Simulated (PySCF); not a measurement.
Run report: BiCl3 (charge +1), single-point calculation

The run: single-point calculation of BiCl3, charge +1, multiplicity 2. Method and program: CAM-B3LYP/def2-SVP, UKS, core potentials def2-svp (PySCF 2.14.0).

The geometry is that of the parent species in another charge or spin state. The geometry comes from this level: PBE0-D4/def2-TZVP.

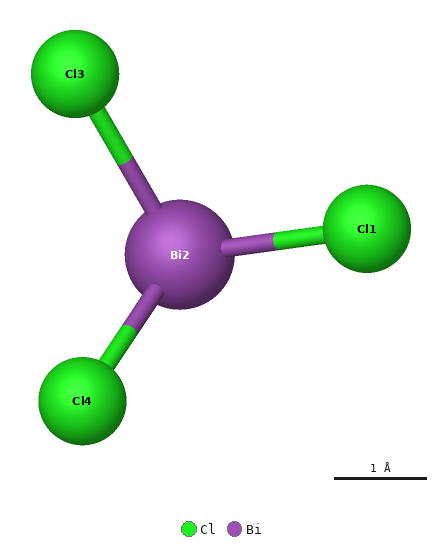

*The structure (ball-and-stick view, seen at a tilt; atoms are numbered from 1 in the order of the input). Sticks mark near contacts.*

The input (calc.py):
```python
from pyscf import gto, dft

molecule = gto.M(
    atom=[
    ('Cl', (1.048500, 0.476400, 1.795200)),
    ('Bi', (-0.804600, -0.088800, 0.338600)),
    ('Cl', (0.199100, -2.002000, -0.760200)),
    ('Cl', (-0.387500, 1.554100, -1.393900)),
],
    charge=1,
    spin=1,
    max_memory=1860,
    ecp={'Bi': 'def2-svp'},
    verbose=3,
    basis='def2-svp',
)

mf = dft.UKS(molecule, xc='cam-b3lyp')
mf.conv_tol = 1e-10
mf.grids.level = 5
mf.kernel()
if not mf.converged:
    mf = mf.newton().run(mf.mo_coeff, mf.mo_occ)

etot = mf.e_tot
print('Final energy', etot)
```

Launch command:
```bash
OMP_NUM_THREADS=1 python calc.py
```

Log:
```
WARN: HOMO -0.719818202036849 >= LUMO -0.719818202036848

converged SCF energy = -1594.50870627772  <S^2> = 0.75997561  2S+1 = 2.0099509
Final energy -1594.508706277724
```

Key numbers:

- outcome: converged
- total energy: −1594.508706 hartree
- basis functions: 80
- ⟨S²⟩: 0.760
- hardware: 1 thread of Arm Neoverse V2, 24 GiB of memory available, shared host
- wall time: 38 s
- peak memory: 0.43 GiB

Notes:

Further notes kept with the run: dipole of an ion depends on the origin.
